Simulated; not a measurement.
# 64SiO₂–25Y₂O₃–11Al₂O₃ (mol %) glass: a cell of the computed structure

A 64SiO₂–25Y₂O₃–11Al₂O₃ (mol %) glass at 3.33 g/cm³. 164 atoms were melted at 5000 K with the pair potential of Pedone and co-workers (2006) and cooled to 300 K at 10 K/ps; then Y took the place of Er. After that the atoms were relaxed with LDA in the fixed cell. At this density LDA finds a pressure of −4.7 GPa: the cell would rather shrink. The frame is the periodic cell; solids at its faces reach over the edge.

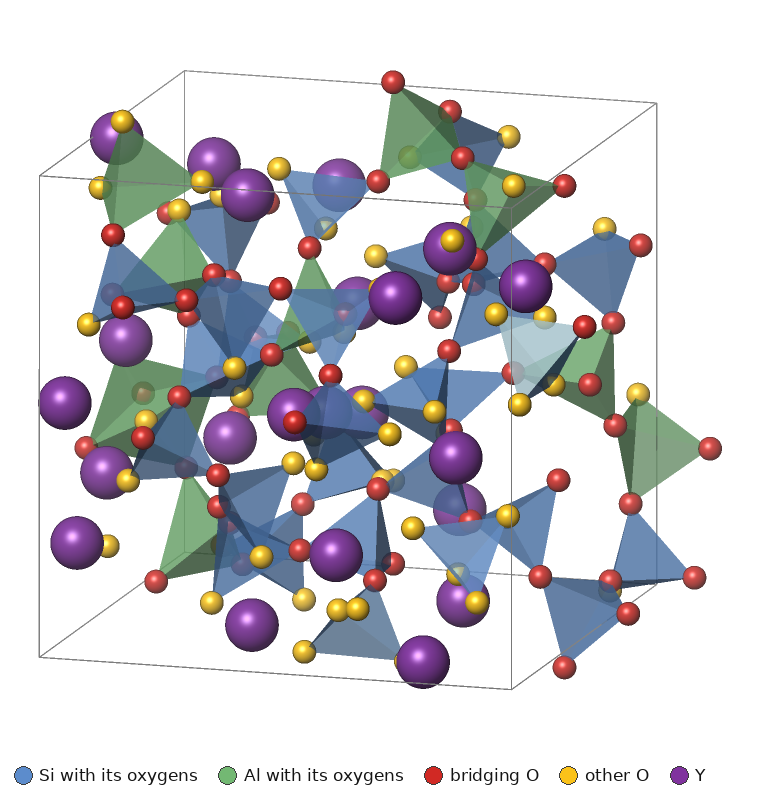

Each solid has a Si or Al atom inside and that atom's oxygens at its corners. 53 of the 104 oxygens (red) bridge: they belong to two or more such atoms. The other 51 (yellow) don't. Of the 54 pairs of neighbouring polyhedra, 53 share a corner and 1 an edge. From a yellow oxygen the nearest Y is 2.2 Å away on average, from a red one 3.0 Å: Y sits where the network is cut.

Cost of the run (relaxation of atoms, LDA, Y11Al5Si14O52, 164 atoms, k-mesh 1×1×1, cutoff 420 eV): 3.3 min of wall time on 8 threads of AMD EPYC 7B13 (Zen 3), shared host.
